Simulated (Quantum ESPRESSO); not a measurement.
# Band gap under strain: honeycomb InSb monolayer

Runs of a honeycomb InSb monolayer, by PBE in Quantum ESPRESSO; each point is a run of its own. Spin–orbit coupling is left out.

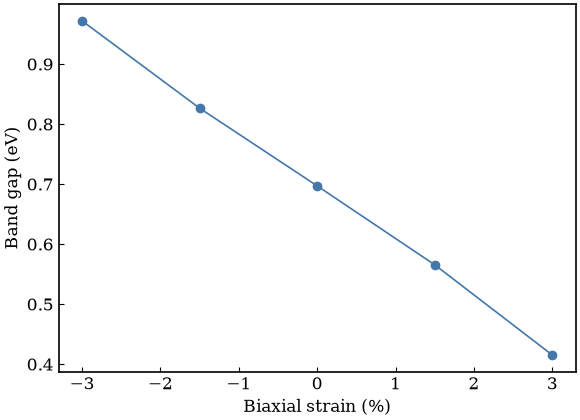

The gap is 0.70 eV in the starting cell, from which the strain counts, 0.97 eV at −3 % and 0.42 eV at +3 %. The gaps are taken between the mesh's k-points, so a finer mesh can make them a little smaller.

| Biaxial strain (%) | Band gap (eV) |
| --- | --- |
| −3 | 0.972 |
| −1.5 | 0.826 |
| 0 | 0.697 |
| 1.5 | 0.566 |
| 3 | 0.415 |

Unless a measurement is named, the values are calculated.

Run time: 9 min on 2 MPI ranks of Arm Neoverse N1, shared host (Quantum ESPRESSO, whole script of 5 runs, PBE, InSb, k-mesh 12×12×1, cutoff 40 Ry).

[This study's Quantum ESPRESSO runs used version 7.5.]
